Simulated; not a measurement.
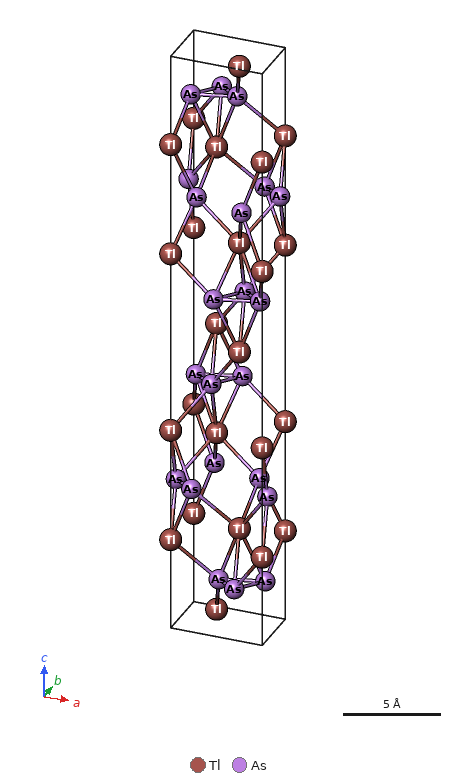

The input geometry (ball-and-stick view of the cell 3 times as large as that of the calculation, set on its symmetry axes, seen slightly off an axis). Near neighbours in the crystal (not all of them lie inside the picture): Tl has 6 As at 3.23 to 3.31 Å; As has 2 As at 2.46 Å and 4 Tl at 3.23 to 3.31 Å.

## Single-point calculation of Tl₂As₃

- system: Tl₂As₃ (R-3c, 10 atoms in the cell)
- method: DFT, PBE, dispersion d3bj, plane waves, PAW, no spin polarisation

The structure was made by swapping elements on the sites of another compound; it need not be a known phase.

Output:
```
basis.fft_grid_basis auto: the FFT boxes are laid along the combinations [[1, 0, -1], [0, 1, -1], [0, 0, 1]] of the cell's own vectors, 6.286, 6.286 and 10.760 Å long. The dense box has 45×45×72 points. Along the cell's own vectors, as sized, it would have 72×72×72, 2.56 times as many. Of the 12 symmetry operations that the crystal satisfies within crystal.symmetry.tolerance (time reversal apart; of a slab, those that keep its plane) the dense box along the cell's own vectors carries 12, and the one as laid loses 10 of those. basis.fft_grid_basis: typed keeps the cell's own vectors: state it where this run's energies or levels are differenced outside the engine with another run's, or held beside a run that keeps those vectors.
Engine: dft, aarch64-unknown-linux-gnu
Pseudopotentials: kind: paw
Pseudopotential: Tl, paw, valence charge 13, recommended cutoff 420 eV (normal), Tl.paw
Pseudopotential: As, paw, valence charge 15, recommended cutoff 420 eV (normal), As.paw
Functional definition: PBE
  parameter kappa = 0.804
  parameter beta = 0.06672455060314922
  exchange = pbe_x(kappa = kappa, mu = beta*pi^2/3)
  correlation = pbe_c(beta = beta)
Crystal: 10 atoms, lattice volume = 346.653 Å³
Basis set: ecut = 420 eV, 6807 PW (Γ), FFT grids on a1−a3, a2−a3, a3, exchange–correlation on 90×90×144 points (8 copies of the dense FFT grid, shifted against one another)
Bands: 86, of which v1, the nominal top of the filled ones, is band 71 counted from 1 (70 counted from 0)
Symmetry: 12 space group operations
Space group: R-3c (ITA 167), of the structure as read, at distance tolerance 7.0e-5 Å
k-points: 32 of 216
Non-local potential: Tl, projectors of the file, l = 0: 2, l = 1: 2, l = 2: 2, l = 3: 1
Non-local potential: As, projectors of the file, l = 0: 2, l = 1: 2, l = 2: 3, l = 3: 1
PAW form: soft (Blöchl's): semilocal exchange-correlation on the pseudo side does not see the compensation charge
PAW one-centre angular grid: Tl, 590 points (default); XC on 64 Gauss nodes
PAW one-centre angular grid: As, 590 points (default); XC on 64 Gauss nodes
Initial density: superposition of atomic densities (neutral atoms: chi_scale 0, normalization atom), corrected by the library's trained network
Initial wavefunctions: pseudopotential atomic-orbital guess
Functional: x = pbe(κ = 0.804, μ = 0.2195149727645171), c = pbe(β = 0.06672455060314922)
SCF iter   1: F=—  HF=-74914.665797 eV  |F-HF|=—  |Δ(HF+E_count)|=         —  Δρ=4.10e-3  dr2=8.64e-2  ethr=1.77e-3  ⟨swp⟩=5.8  Hψ=10347  notcnv=0  defer=5
SCF iter   2: F=—  HF=-74914.649833 eV  |F-HF|=—  |Δ(HF+E_count)|=   1.60e-2  Δρ=2.26e-3  dr2=2.87e-2  ethr=6.08e-5  ⟨swp⟩=1.0  Hψ=3168  notcnv=0  defer=12
SCF iter   3: F=—  HF=-74914.643234 eV  |F-HF|=—  |Δ(HF+E_count)|=   6.60e-3  Δρ=3.42e-4  dr2=1.05e-3  ethr=2.02e-5  ⟨swp⟩=2.0  Hψ=3830  notcnv=0  defer=12
SCF iter   4: F=—  HF=-74914.643362 eV  |F-HF|=—  |Δ(HF+E_count)|=   1.28e-4  Δρ=1.23e-4  dr2=1.33e-4  ethr=7.37e-7  ⟨swp⟩=2.0  Hψ=3149  notcnv=0  defer=12
SCF iter   5: F=—  HF=-74914.643437 eV  |F-HF|=—  |Δ(HF+E_count)|=   7.45e-5  Δρ=4.63e-5  dr2=1.41e-5  ethr=9.36e-8  ⟨swp⟩=2.0  Hψ=4793  notcnv=0  defer=12
SCF iter   6: F=—  HF=-74914.643577 eV  |F-HF|=—  |Δ(HF+E_count)|=   1.40e-4  Δρ=2.34e-5  dr2=3.04e-6  ethr=9.93e-9  ⟨swp⟩=2.0  Hψ=4844  notcnv=0  defer=23
SCF iter   7: F=—  HF=-74914.643582 eV  |F-HF|=—  |Δ(HF+E_count)|=   5.74e-6  Δρ=7.97e-6  dr2=3.61e-7  ethr=2.14e-9  ⟨swp⟩=2.0  Hψ=4808  notcnv=0  defer=23
SCF iter   8: F=-74914.643583 eV  HF=-74914.643583 eV  |F-HF|=6.31e-8  |Δ(HF+E_count)|=   4.47e-7  Δρ=2.17e-6  dr2=2.57e-8  ethr=7.04e-11  ⟨swp⟩=9.0  Hψ=11628  notcnv=0
SCF 1 converged in 8 iterations: F = -74914.643583 eV  dr2 = 2.57e-8
  greatest PAW one-centre occupation: 0.999 electrons in one spin orbital (limit 2), on the As atom at site 9 (counted from 0), in its partial waves of l = 2
```

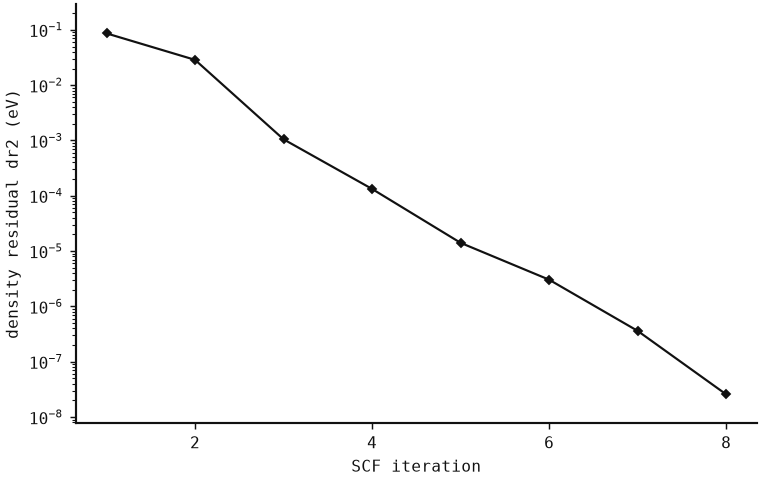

Convergence of the self-consistent field: density residual dr2 against the SCF iteration. The residual falls at every step.

```
SCF converged after 8 iterations
Free energy (F): -74914.643583 eV
Harris-Foulkes:  -74914.643583 eV  (|F-HF|=6.31e-8)
Internal energy: -74914.612955 eV  (E = F + TS)
E sigma→0 (E₀):  -74914.628269 eV
Entropy (-TS):   -0.030628 eV (-3.063 meV/atom)
Fermi energy:    5.899181 eV
--- Per-component energies (eV) ---
  E_band       = -1955.940045
  E_kinetic    = 1940.511366
  E_local      = -18934.911163  (includes V_loc(G=0)·N_el)
  E_nonlocal   = -2755.499551
  E_hartree    = 9258.835402
  E_xc         = -1394.441919
  E_vxc        = -1037.474916  (∫ρ·V_xc dr)
  E_paw        = -51659.874952  (= ΣΔE_a)
  E_vpaw       = 313.758657  (= ΣTr[D̂ρ^β])
  E_aug_tail   = 0.000176  (compensation charges beyond the density's cutoff)
  E_ewald      = -11366.643264
  E_disp       = -2.589050  (pairwise vdW)
  E_smearing   = -0.030628  (= −TS)
  E_closure    = -0.000000  (closes the sum)
  Σ components = -74914.643583   (vs F -74914.643583, Δ=0.00e0)
--- Forces (eV/Å), atoms counted from 1 ---
  atom   1  Tl     0.00000000    -0.00000000     0.01601462
  atom   2  Tl    -0.00000000    -0.00000000    -0.01601462
  atom   3  Tl     0.00000000     0.00000000    -0.01601462
  atom   4  Tl     0.00000000     0.00000000     0.01601462
  atom   5  As     0.03281556     0.00000000     0.00000000
  atom   6  As    -0.01640778     0.02841911     0.00000000
  atom   7  As    -0.01640778    -0.02841911    -0.00000000
  atom   8  As    -0.03281556    -0.00000000     0.00000000
  atom   9  As     0.01640778    -0.02841911    -0.00000000
  atom  10  As     0.01640778     0.02841911     0.00000000
  max |Σ_I F_I| component: 1.04e-17 eV/Å
--- Stress (GPa, compression-positive) ---
       -1.283269      -0.000000      -0.000000
       -0.000000      -1.283269      -0.000000
       -0.000000      -0.000000      -1.186924
  P = ⅓ Tr σ = -1.2512 GPa (-12.512 kbar)
--- Band table (eV; the first three rows and the last of 32) ---
  k-point 0: bands = ["-29.7823", "-29.7823", "-29.7598", "-29.7598", "-29.7598", "-29.7598", "-29.7094", "-29.7093", "-29.6758", "-29.6758", "-29.6758", "-29.6758", "-29.6662", "-29.6662", "-29.6662", "-29.6662", "-29.6614", "-29.6614", "-29.6408", "-29.6408", "-29.6408", "-29.6408", "-29.6311", "-29.6311", "-29.6281", "-29.6281", "-29.6225", "-29.6225", "-29.6225", "-29.6225", "-7.4289", "-7.3021", "-5.3455", "-5.3455", "-5.2566", "-5.2566", "-5.2477", "-5.2477", "-5.2377", "-5.2377", "-5.2371", "-5.1873", "-5.1530", "-5.1451", "-5.1451", "-5.1333", "-5.1333", "-5.1133", "-5.1133", "-5.1071", "-5.1071", "-5.0955", "-3.1000", "-3.1000", "-2.9010", "-2.9010", "-1.4009", "-0.1839", "0.4731", "1.2846", "2.4139", "2.4313", "3.1325", "3.1325", "3.2909", "3.2909", "3.7255", "4.7820", "4.9765", "4.9765", "5.8814", "5.8814", "7.3118", "7.3118", "7.4727", "7.4841", "9.0113", "9.0113", "9.3500", "9.6412", "9.8608", "9.9941", "9.9941", "10.0972", "10.0972", "10.2523"]
  k-point 1: bands = ["-29.7824", "-29.7824", "-29.7598", "-29.7598", "-29.7598", "-29.7598", "-29.7094", "-29.7093", "-29.6758", "-29.6758", "-29.6758", "-29.6758", "-29.6662", "-29.6662", "-29.6662", "-29.6662", "-29.6614", "-29.6614", "-29.6408", "-29.6408", "-29.6408", "-29.6408", "-29.6311", "-29.6311", "-29.6281", "-29.6281", "-29.6225", "-29.6225", "-29.6225", "-29.6225", "-7.4045", "-7.2939", "-5.3408", "-5.3344", "-5.2787", "-5.2664", "-5.2461", "-5.2434", "-5.2427", "-5.2326", "-5.2213", "-5.1871", "-5.1647", "-5.1545", "-5.1476", "-5.1476", "-5.1426", "-5.1103", "-5.0984", "-5.0933", "-5.0856", "-5.0824", "-3.2086", "-3.1150", "-3.0393", "-2.9440", "-1.2864", "-0.0231", "0.6395", "0.9676", "2.2710", "2.6531", "3.1120", "3.3016", "3.4691", "3.4735", "3.5264", "4.8085", "4.9586", "4.9818", "5.5966", "5.9775", "7.5017", "7.5160", "7.7913", "7.8044", "8.3925", "8.5996", "8.9334", "9.1429", "9.4052", "9.7860", "10.1827", "10.2555", "10.2605", "10.5011"]
  k-point 2: bands = ["-29.7824", "-29.7824", "-29.7599", "-29.7599", "-29.7598", "-29.7598", "-29.7093", "-29.7093", "-29.6758", "-29.6758", "-29.6757", "-29.6757", "-29.6662", "-29.6662", "-29.6662", "-29.6662", "-29.6613", "-29.6613", "-29.6408", "-29.6408", "-29.6408", "-29.6408", "-29.6311", "-29.6311", "-29.6280", "-29.6280", "-29.6226", "-29.6226", "-29.6225", "-29.6225", "-7.3483", "-7.2836", "-5.3278", "-5.3075", "-5.2978", "-5.2729", "-5.2526", "-5.2503", "-5.2458", "-5.2363", "-5.2146", "-5.1954", "-5.1761", "-5.1554", "-5.1541", "-5.1493", "-5.1429", "-5.1157", "-5.0789", "-5.0761", "-5.0588", "-5.0563", "-3.4012", "-3.3029", "-3.1336", "-3.0359", "-0.9621", "0.0263", "0.7046", "0.9336", "2.2167", "2.6464", "2.9854", "3.2762", "3.6967", "3.8387", "4.0144", "4.5626", "4.9590", "5.1764", "5.2502", "6.2223", "7.2801", "7.2899", "7.8955", "7.9383", "8.3001", "8.5098", "8.7910", "8.9707", "8.9724", "9.2539", "10.3451", "10.4223", "10.5664", "10.7286"]
  k-point 31: bands = ["-29.7823", "-29.7823", "-29.7598", "-29.7598", "-29.7598", "-29.7598", "-29.7094", "-29.7094", "-29.6758", "-29.6758", "-29.6758", "-29.6758", "-29.6662", "-29.6662", "-29.6662", "-29.6662", "-29.6614", "-29.6614", "-29.6408", "-29.6408", "-29.6408", "-29.6408", "-29.6311", "-29.6311", "-29.6281", "-29.6281", "-29.6225", "-29.6225", "-29.6225", "-29.6225", "-7.3670", "-7.3670", "-5.3083", "-5.3083", "-5.3083", "-5.3083", "-5.2369", "-5.2369", "-5.2369", "-5.2369", "-5.2176", "-5.2176", "-5.1393", "-5.1393", "-5.1393", "-5.1393", "-5.1204", "-5.1204", "-5.1096", "-5.1096", "-5.1096", "-5.1096", "-3.0012", "-3.0012", "-3.0012", "-3.0012", "-0.8969", "-0.8969", "0.8527", "0.8527", "2.5057", "2.5057", "3.2488", "3.2488", "3.2488", "3.2488", "4.5590", "4.5590", "5.1913", "5.1913", "5.1913", "5.1913", "6.7396", "6.7396", "8.6719", "8.6719", "8.6719", "8.6719", "9.7846", "9.7846", "9.7846", "9.7846", "9.9007", "9.9007", "10.2522", "10.2522"]
```

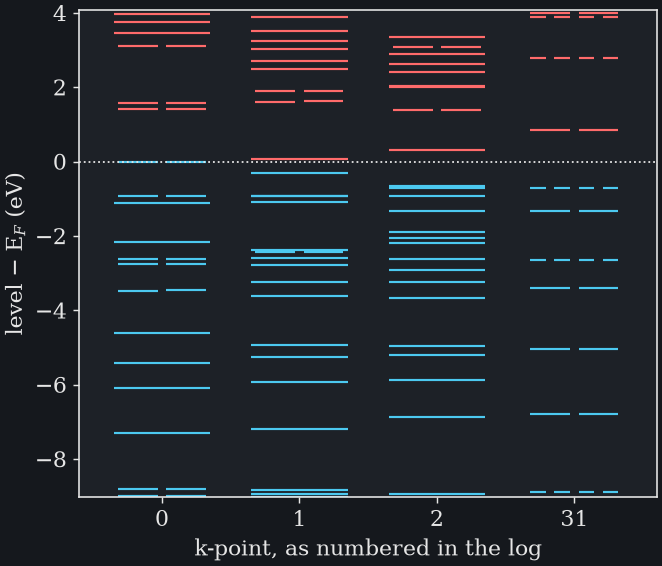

Kohn–Sham levels near the Fermi level (dotted) at the few k-points that the log prints; levels within 0.02 eV of each other stand side by side. The system is metallic on the full mesh.

The run was set up as follows.

Input file:
```yaml
crystal:
  lattice:
    - [3.1431782887, 1.8147148311, 10.1289852702]
    - [-3.1431782887, 1.8147148311, 10.1289852702]
    - [0.0, -3.6294296622, 10.1289852702]
  atoms:
    - { symbol: Tl, position: [0.345591809, 0.345591809, 0.345591809] }
    - { symbol: Tl, position: [0.154408191, 0.154408191, 0.154408191] }
    - { symbol: Tl, position: [0.654408191, 0.654408191, 0.654408191] }
    - { symbol: Tl, position: [0.845591809, 0.845591809, 0.845591809] }
    - { symbol: As, position: [0.4759447085, 0.0240552915, 0.25] }
    - { symbol: As, position: [0.25, 0.4759447085, 0.0240552915] }
    - { symbol: As, position: [0.0240552915, 0.25, 0.4759447085] }
    - { symbol: As, position: [0.5240552915, 0.9759447085, 0.75] }
    - { symbol: As, position: [0.75, 0.5240552915, 0.9759447085] }
    - { symbol: As, position: [0.9759447085, 0.75, 0.5240552915] }
basis:
  ecutwfc: 420
kpoints:
  mp_grid: { grid: [6, 6, 6] }
hamiltonian:
  xc: pbe
  dispersion: d3bj
scf:
  occupations: { method: gaussian, width: 0.1 }
  mixing: { preconditioner: kerker_dos }
  lower_state_search: standard
output:
  forces: true
  eigenvalues: true
  stress: true
```

Run as:
```bash
dft run input.yaml --threads 1 --pin off --max-ram 2560MiB --backend cpu --events-out ev --progress --plain --runs-dir out
```

Summary:

- outcome: converged
- space group (tolerance 0.01 Å): R-3c (167)
- electrons treated: 142
- free energy: −74914.6436 eV
- Fermi energy: 5.899 eV
- gap on the k-point mesh: none (metallic)
- pressure: −1.25 GPa
- largest force (length of the vector): 0.033 eV/Å
- hardware: 1 thread of Arm Neoverse V1, 24 GiB of memory available, shared host
- wall time: 45 s
- peak memory: 0.93 GiB

Settings chosen away from the usual ones: hamiltonian.dispersion set to d3bj; scf.mixing.preconditioner set to kerker_dos; scf.lower_state_search set to standard. Spin–orbit coupling is left out, which matters for Tl.
